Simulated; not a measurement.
Geometry relaxation of SiH3O4 (charge −1)

The run: geometry relaxation of SiH3O4, charge −1. Method and program: RKS PBE/STO-3G.

It belongs to a series of runs on one base structure; here: start relaxed. Figures and captions count atoms from 1; the log counts them from 0 in places.

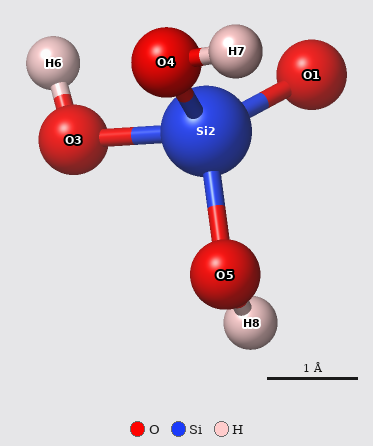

The starting structure (ball-and-stick view, seen at a tilt; atoms are numbered from 1 in the order of the input). Bond lengths as drawn: H–O 0.95 Å and O–Si 1.54 to 1.68 Å.

The input
```yaml
crystal:
  periodic: [false, false, false]
  atoms:
    - { symbol: O, position_ang: [-1.52317, 0.21129, 0.88668] }
    - { symbol: Si, position_ang: [-0.19974, 0.02827, 0.11698] }
    - { symbol: O, position_ang: [1.2012, -0.0633, 1.04753] }
    - { symbol: O, position_ang: [0.19639, 1.23812, -0.98591] }
    - { symbol: O, position_ang: [-0.07242, -1.35815, -0.83066] }
    - { symbol: H, position_ang: [1.23991, 0.67453, 1.64576] }
    - { symbol: H, position_ang: [-0.53983, 1.39066, -1.56759] }
    - { symbol: H, position_ang: [-0.30235, -2.12143, -0.31277] }
total_charge: -1
basis:
  gaussian: { orbitals: STO-3G }
hamiltonian:
  xc: pbe
relax:
  f_tol: 0.02
  max_steps: 40
scf:
  lower_state_search: "off"
```

Hardware: 1 thread of Arm Neoverse V1, 24 GiB of memory available, shared host.

Command:
```bash
dft run input.yaml --threads 1 --pin off --max-ram 2048MiB --backend cpu --events-out ev --progress --plain --runs-dir out
```

Output
```
The last accepted step is kept in [file] (removed where the run ends without a failure and the disk answers)
Engine: dft, aarch64-unknown-linux-gnu
Functional definition: PBE
  parameter kappa = 0.804
  parameter beta = 0.06672455060314922
  exchange = pbe_x(kappa = kappa, mu = beta*pi^2/3)
  correlation = pbe_c(beta = beta)
these checks for a lower state are left out or cut short: stability, starts, cluster_reference, orbital_swaps, neighbouring_geometries, increment
463 factors; integrals over basis functions are off by at most 8.1e-6 eV
mean field evaluation 1: about -15885.8633 eV, gradient 3.7e1 eV
mean field evaluation 2: about -15812.7370 eV, gradient 1.8e2 eV
mean field evaluation 4: about -15891.1414 eV, gradient 9.5e0 eV
mean field evaluation 8: about -15891.3636 eV, gradient 1.3e-1 eV
mean field evaluation 16: about -15891.3637 eV, gradient 1.5e-6 eV
mean field -15891.36373305 eV, -583.9968456364 hartree, gradient 1.6e-6 eV, S^2 0.000000; 0 other end points of the search recorded, 0 dependent functions left out
the calculation of the forces begins
reference -15891.36375169 eV, -583.9968463213 hartree; 25, 25 occupied and 7, 7 virtual orbitals, 463 factors
relax step   1: F+E_penalty+E_count = -15891.36373305 eV  Δ(F+E_penalty+E_count) = +0.000e0 eV  max|allowed force component| = 4.890e0 eV/Å  Δτ_max = 0.0000 Å  (15 SCF iters, accepted)
these checks for a lower state are left out or cut short: stability, starts, cluster_reference, orbital_swaps, neighbouring_geometries, increment
463 factors; integrals over basis functions are off by at most 8.0e-6 eV
mean field -15892.22258487 eV, -584.0284078587 hartree, gradient 1.7e-6 eV, S^2 0.000000; 0 other end points of the search recorded, 0 dependent functions left out
the calculation of the forces begins
reference -15892.22260317 eV, -584.0284085310 hartree; 25, 25 occupied and 7, 7 virtual orbitals, 463 factors
relax step   2: F+E_penalty+E_count = -15892.22258487 eV  Δ(F+E_penalty+E_count) = -8.589e-1 eV  max|allowed force component| = 1.935e0 eV/Å  Δτ_max = 0.0484 Å  (18 SCF iters, accepted)
these checks for a lower state are left out or cut short: stability, starts, cluster_reference, orbital_swaps, neighbouring_geometries, increment
463 factors; integrals over basis functions are off by at most 8.5e-6 eV
mean field -15892.53527470 eV, -584.0398989978 hartree, gradient 2.2e-6 eV, S^2 0.000000; 0 other end points of the search recorded, 0 dependent functions left out
the calculation of the forces begins
reference -15892.53529270 eV, -584.0398996595 hartree; 25, 25 occupied and 7, 7 virtual orbitals, 463 factors
relax step   3: F+E_penalty+E_count = -15892.53527470 eV  Δ(F+E_penalty+E_count) = -3.127e-1 eV  max|allowed force component| = 2.980e-1 eV/Å  Δτ_max = 0.0624 Å  (19 SCF iters, accepted)
these checks for a lower state are left out or cut short: stability, starts, cluster_reference, orbital_swaps, neighbouring_geometries, increment
463 factors; integrals over basis functions are off by at most 9.1e-6 eV
mean field evaluation 32: about -15892.5416 eV, gradient 2.3e0 eV
mean field -15892.54943258 eV, -584.0404192905 hartree, gradient 3.2e-6 eV, S^2 0.000000; 0 other end points of the search recorded, 0 dependent functions left out
the calculation of the forces begins
reference -15892.54945045 eV, -584.0404199472 hartree; 25, 25 occupied and 7, 7 virtual orbitals, 463 factors
relax step   4: F+E_penalty+E_count = -15892.54943258 eV  Δ(F+E_penalty+E_count) = -1.416e-2 eV  max|allowed force component| = 1.975e-1 eV/Å  Δτ_max = 0.0382 Å  (19 SCF iters, accepted)
these checks for a lower state are left out or cut short: stability, starts, cluster_reference, orbital_swaps, neighbouring_geometries, increment
463 factors; integrals over basis functions are off by at most 9.5e-6 eV
mean field -15892.51275677 eV, -584.0390714791 hartree, gradient 2.2e-6 eV, S^2 0.000000; 0 other end points of the search recorded, 0 dependent functions left out
the calculation of the forces begins
reference -15892.51277446 eV, -584.0390721293 hartree; 25, 25 occupied and 7, 7 virtual orbitals, 463 factors
relax step   5: F+E_penalty+E_count = -15892.51275677 eV  Δ(F+E_penalty+E_count) = +3.668e-2 eV  max|allowed force component| = 1.603e0 eV/Å  Δτ_max = 0.1285 Å  (25 SCF iters, rejected (line search))
these checks for a lower state are left out or cut short: stability, starts, cluster_reference, orbital_swaps, neighbouring_geometries, increment
463 factors; integrals over basis functions are off by at most 9.6e-6 eV
mean field -15892.56004322 eV, -584.0408092243 hartree, gradient 2.4e-6 eV, S^2 0.000000; 0 other end points of the search recorded, 0 dependent functions left out
the calculation of the forces begins
reference -15892.56006095 eV, -584.0408098757 hartree; 25, 25 occupied and 7, 7 virtual orbitals, 463 factors
relax step   6: F+E_penalty+E_count = -15892.56004322 eV  Δ(F+E_penalty+E_count) = -1.061e-2 eV  max|allowed force component| = 1.299e-1 eV/Å  Δτ_max = 0.0629 Å  (18 SCF iters, accepted)
these checks for a lower state are left out or cut short: stability, starts, cluster_reference, orbital_swaps, neighbouring_geometries, increment
463 factors; integrals over basis functions are off by at most 1.0e-5 eV
mean field -15892.56600651 eV, -584.0410283711 hartree, gradient 2.2e-6 eV, S^2 0.000000; 0 other end points of the search recorded, 0 dependent functions left out
the calculation of the forces begins
reference -15892.56602394 eV, -584.0410290115 hartree; 25, 25 occupied and 7, 7 virtual orbitals, 463 factors
relax step   7: F+E_penalty+E_count = -15892.56600651 eV  Δ(F+E_penalty+E_count) = -5.963e-3 eV  max|allowed force component| = 1.021e-1 eV/Å  Δτ_max = 0.1000 Å  (25 SCF iters, accepted)
these checks for a lower state are left out or cut short: stability, starts, cluster_reference, orbital_swaps, neighbouring_geometries, increment
463 factors; integrals over basis functions are off by at most 1.0e-5 eV
mean field evaluation 64: about -15892.5666 eV, gradient 1.3e-1 eV
mean field -15892.56667890 eV, -584.0410530810 hartree, gradient 1.9e-6 eV, S^2 0.000000; 0 other end points of the search recorded, 0 dependent functions left out
the calculation of the forces begins
reference -15892.56669634 eV, -584.0410537218 hartree; 25, 25 occupied and 7, 7 virtual orbitals, 463 factors
relax step   8: F+E_penalty+E_count = -15892.56667890 eV  Δ(F+E_penalty+E_count) = -6.724e-4 eV  max|allowed force component| = 1.242e-1 eV/Å  Δτ_max = 0.0437 Å  (19 SCF iters, accepted)
these checks for a lower state are left out or cut short: stability, starts, cluster_reference, orbital_swaps, neighbouring_geometries, increment
463 factors; integrals over basis functions are off by at most 1.0e-5 eV
mean field -15892.56795037 eV, -584.0410998067 hartree, gradient 2.6e-6 eV, S^2 0.000000; 0 other end points of the search recorded, 0 dependent functions left out
the calculation of the forces begins
reference -15892.56796785 eV, -584.0411004489 hartree; 25, 25 occupied and 7, 7 virtual orbitals, 463 factors
relax step   9: F+E_penalty+E_count = -15892.56795037 eV  Δ(F+E_penalty+E_count) = -1.271e-3 eV  max|allowed force component| = 1.849e-2 eV/Å  Δτ_max = 0.0276 Å  (19 SCF iters, accepted)
```

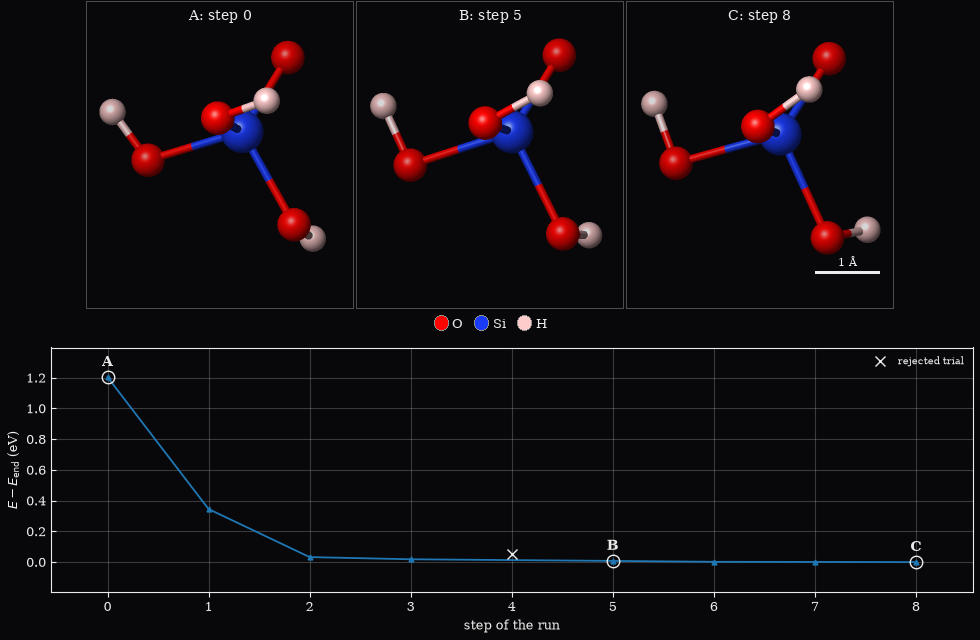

Frames of the relaxation (ball-and-stick view, seen at a tilt) above the curves, on which the letters mark them (the first geometry is step 0 here and step 1 in the log).

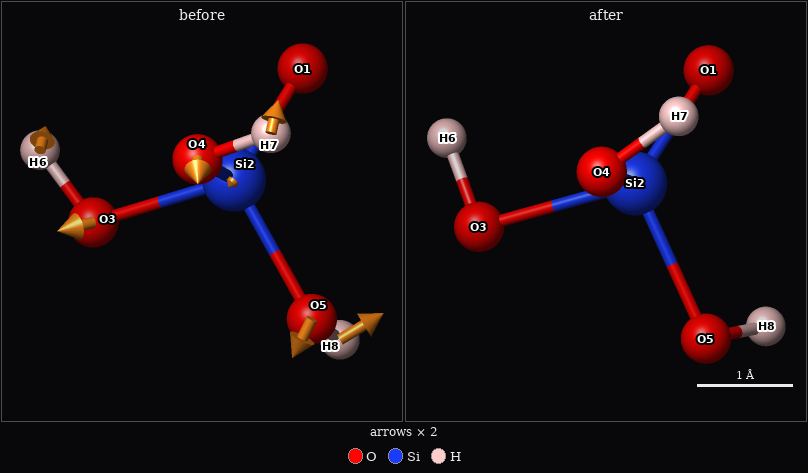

Before (left) and after (right) the relaxation, at one scale (ball-and-stick view, seen at a tilt). The orange arrows give the displacements, magnified 2 times. The largest move after the best rigid fit is that of H8, 0.27 Å. Largest moves by element: H 0.27 Å, O 0.24 Å, Si 0.05 Å. Distances before and after: Si2–O3 1.684 → 1.799 Å, O3–H6 0.951 → 1.043 Å, O1–Si2 1.542 → 1.594 Å. Among the angles that change: Si2–O5–H8 109.6° → 98.7°, Si2–O4–H7 109.5° → 99.2°, O3–Si2–O4 101.8° → 98.1°. The energy falls by 1.204 eV in 8 geometry steps. The largest force component goes from 4.9 to 0.018 eV/Å. The line search rejected the trial step at point 4 (counted from 0) and went back. (Atoms are counted from 1 in the order of the input.)

```
Total energy: -15892.56796785 eV, -584.0411004489 hartree
Atom 0 at    -1.532147     0.177015     0.889143 Å, force    -0.018490     0.000567     0.009864 eV/Å
Atom 1 at    -0.152641     0.013527     0.107762 Å, force     0.008218     0.004901    -0.004068 eV/Å
Atom 2 at     1.398049     0.033304     1.019460 Å, force     0.006383     0.001947     0.001295 eV/Å
Atom 3 at     0.282118     1.220042    -1.156447 Å, force    -0.000785     0.002623    -0.003604 eV/Å
Atom 4 at     0.120075    -1.498946    -0.829576 Å, force    -0.001749    -0.006204     0.006568 eV/Å
Atom 5 at     1.132740     0.684556     1.789184 Å, force     0.002220     0.000927    -0.000704 eV/Å
Atom 6 at    -0.676418     1.482163    -1.472783 Å, force     0.003699     0.002222    -0.000224 eV/Å
Atom 7 at    -0.571787    -2.111670    -0.346724 Å, force     0.000505    -0.006984    -0.009127 eV/Å
Dipole moment:    -0.055369     0.020291     0.011188 e Å
Checks for a lower state left out: stability, starts, cluster_reference, orbital_swaps, neighbouring_geometries, increment
```

Trajectory as extended XYZ (Å, eV, eV/Å), 9 frames, from step=1 to step=9
```
8
Properties=species:S:1:pos:R:3:forces:R:3 step=1 energy=-15891.36373
O    -1.5232    0.2113    0.8867   -2.1859   0.3010   1.2721
Si   -0.1997    0.0283    0.1170   -1.8930   0.2693   1.1260
O     1.2012   -0.0633    1.0475    2.4564  -4.0365  -1.9014
O     0.1964    1.2381   -0.9859    4.8897   1.0452   1.0206
O    -0.0724   -1.3581   -0.8307    1.8409   1.7095  -4.4457
H     1.2399    0.6745    1.6458   -0.1916   3.6633   2.7072
H    -0.5398    1.3907   -1.5676   -3.7400   0.4489  -2.5828
H    -0.3024   -2.1214   -0.3128   -1.1766  -3.4008   2.8039
8
Properties=species:S:1:pos:R:3:forces:R:3 step=2 energy=-15892.22258
O    -1.5643    0.2166    0.9111   -1.0322   0.1415   0.6010
Si   -0.2202    0.0308    0.1293   -1.7471   0.2488   1.0256
O     1.2321   -0.0867    1.0435    1.8412  -1.1270   0.0758
O     0.2313    1.2543   -0.9927    1.7245   1.1104  -0.6499
O    -0.0574   -1.3625   -0.8664    0.7556  -0.5945  -1.9354
H     1.2556    0.7040    1.6803   -0.3234   0.8153   0.4417
H    -0.5654    1.4113   -1.6026   -0.9078  -0.1035  -0.3491
H    -0.3116   -2.1678   -0.3025   -0.3108  -0.4911   0.7902
8
Properties=species:S:1:pos:R:3:forces:R:3 step=3 energy=-15892.53528
O    -1.6155    0.2231    0.9417    0.0928  -0.0137  -0.0539
Si   -0.2480    0.0340    0.1459   -0.2980   0.0443   0.1689
O     1.2922   -0.1026    1.0486    0.2452   0.0419   0.1701
O     0.2746    1.2823   -1.0271    0.0343   0.1838  -0.2226
O    -0.0297   -1.3938   -0.9127    0.0319  -0.2672  -0.1190
H     1.2421    0.7175    1.6947   -0.1312  -0.1008  -0.1216
H    -0.5874    1.4166   -1.6026    0.0413  -0.0871   0.1733
H    -0.3282   -2.1771   -0.2885   -0.0162   0.1987   0.0049
8
Properties=species:S:1:pos:R:3:forces:R:3 step=4 energy=-15892.54943
O    -1.5959    0.2201    0.9304    0.0100  -0.0020  -0.0061
Si   -0.2299    0.0313    0.1353    0.0678  -0.0090  -0.0398
O     1.3175   -0.0941    1.0471   -0.0199   0.1901   0.1376
O     0.2858    1.2837   -1.0511   -0.1975   0.0181  -0.1248
O    -0.0112   -1.4118   -0.9189   -0.0650  -0.1680   0.1507
H     1.2066    0.7117    1.7077   -0.0014  -0.1789  -0.1168
H    -0.6119    1.4211   -1.5738    0.1669  -0.0123   0.1312
H    -0.3611   -2.1621   -0.2766    0.0390   0.1619  -0.1321
8
Properties=species:S:1:pos:R:3:forces:R:3 step=5 energy=-15892.51276 accepted=F
O    -1.5325    0.2114    0.8943    0.9144  -0.1200  -0.5350
Si   -0.1428    0.0204    0.0834   -1.6031   0.2112   0.9366
O     1.3773   -0.0016    1.0501    0.3011  -0.1948  -0.3551
O     0.2644    1.2598   -1.1593    0.5019  -0.1189  -0.0453
O     0.0463   -1.4944   -0.8730    0.4004   0.1553  -0.2983
H     1.1469    0.6664    1.8120   -0.2315   0.0814  -0.0307
H    -0.6780    1.5115   -1.5169   -0.1814  -0.1293   0.1236
H    -0.4816   -2.1736   -0.2905   -0.1018   0.1151   0.2041
8
Properties=species:S:1:pos:R:3:forces:R:3 step=6 energy=-15892.56004
O    -1.5647    0.2159    0.9124    0.1055  -0.0137  -0.0619
Si   -0.1957    0.0267    0.1151   -0.1300   0.0169   0.0766
O     1.3494   -0.0529    1.0369   -0.0149   0.1162   0.0570
O     0.2861    1.2645   -1.1011   -0.1073  -0.0116  -0.0706
O     0.0259   -1.4440   -0.9003   -0.0174  -0.0798   0.0927
H     1.1665    0.6896    1.7508    0.0067  -0.1144  -0.0910
H    -0.6460    1.4560   -1.5357    0.1188  -0.0195   0.0800
H    -0.4215   -2.1559   -0.2781    0.0386   0.1060  -0.0828
8
Properties=species:S:1:pos:R:3:forces:R:3 step=7 energy=-15892.56601
O    -1.5395    0.2039    0.9063   -0.0461  -0.0208   0.0155
Si   -0.1720    0.0216    0.1106    0.0606   0.0228   0.0506
O     1.3795    0.0001    1.0256   -0.0040  -0.0270  -0.0781
O     0.2784    1.2408   -1.1324    0.1021  -0.0062  -0.0083
O     0.0858   -1.4694   -0.8633   -0.0430  -0.0615   0.0253
H     1.1435    0.6746    1.7831   -0.0299   0.0335   0.0382
H    -0.6660    1.4605   -1.5110   -0.0714   0.0139  -0.0096
H    -0.5097   -2.1322   -0.3188    0.0317   0.0454  -0.0337
8
Properties=species:S:1:pos:R:3:forces:R:3 step=8 energy=-15892.56668
O    -1.5283    0.1959    0.9027    0.0033  -0.0245  -0.0133
Si   -0.1580    0.0177    0.1075   -0.0070   0.0257   0.0197
O     1.3948    0.0283    1.0168   -0.0295   0.0932   0.1120
O     0.2809    1.2246   -1.1539   -0.1047   0.0406  -0.0603
O     0.1097   -1.4871   -0.8452   -0.1242  -0.1119   0.0944
H     1.1267    0.6693    1.7990    0.0379  -0.0940  -0.1117
H    -0.6772    1.4736   -1.4910    0.1156  -0.0301   0.0463
H    -0.5486   -2.1221   -0.3359    0.1086   0.1010  -0.0871
8
Properties=species:S:1:pos:R:3:forces:R:3 step=9 energy=-15892.56795
O    -1.5321    0.1770    0.8891   -0.0185   0.0006   0.0099
Si   -0.1526    0.0135    0.1078    0.0082   0.0049  -0.0041
O     1.3980    0.0333    1.0195    0.0064   0.0019   0.0013
O     0.2821    1.2200   -1.1564   -0.0008   0.0026  -0.0036
O     0.1201   -1.4989   -0.8296   -0.0017  -0.0062   0.0066
H     1.1327    0.6846    1.7892    0.0022   0.0009  -0.0007
H    -0.6764    1.4822   -1.4728    0.0037   0.0022  -0.0002
H    -0.5718   -2.1117   -0.3467    0.0005  -0.0070  -0.0091
```

Key numbers

- outcome: converged
- total energy: −15892.5680 eV
- mean-field energy: −15892.5680 eV
- largest force (length of the vector) at the end: 0.021 eV/Å
- wall time: 12 s
- peak memory: 0.095 GiB
